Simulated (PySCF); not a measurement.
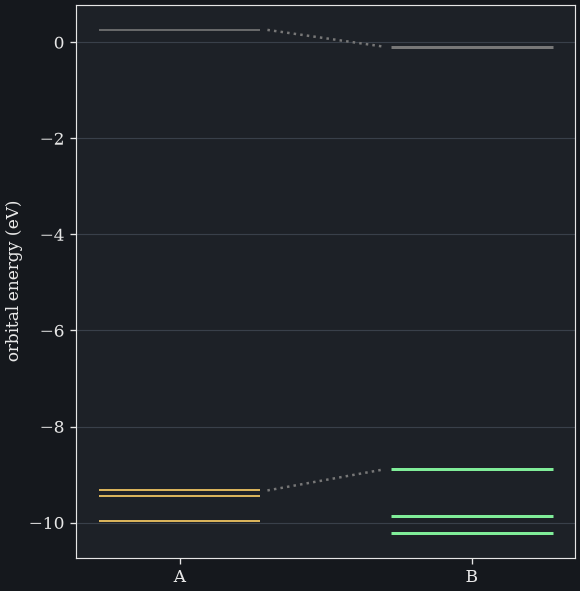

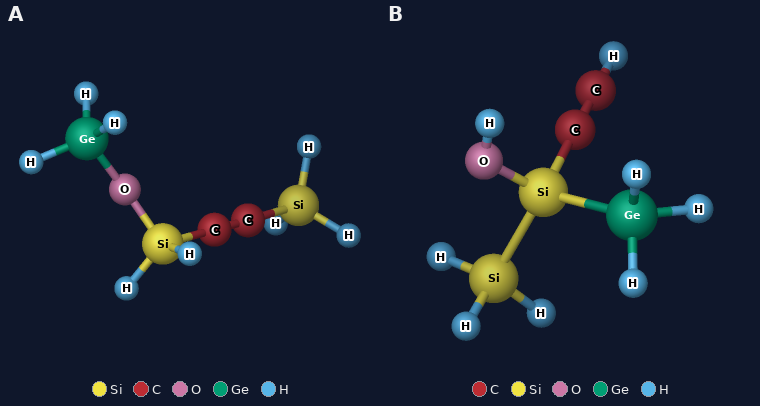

Related molecules: A is C₂H₈GeOSi₂, SMILES [SiH3]C#C[SiH2][O][GeH3], singlet; B is C₂H₈GeOSi₂, SMILES C#C[Si@@](O)([SiH3])[GeH3], singlet. Frontier orbital energies, CAM-B3LYP/def2-SVPD with PySCF, at a GFN2-xTB geometry (no frequency check); drawn are at most three filled levels and, in grey, the LUMO with any level within 0.03 eV of it; dotted lines join the HOMOs and the LUMOs.

What does the change do to the frontier levels?

From A to B the HOMO rises by 0.44 eV and the LUMO falls by 0.35 eV, so the separation goes from 9.59 to 8.80 eV.

Caveats, for all or some of the runs: empty levels above zero depend strongly on the basis; one conformer of a flexible molecule; the tight-binding geometry is rougher than a DFT one and adds to the error.

Run times: of two timed runs behind this (TDDFT CAM-B3LYP/def2-SVPD; inputs of 14 atoms), the shorter took 90 s of wall time and the longer 91 s, on one thread of Arm Neoverse N1. The hosts were shared with other jobs.
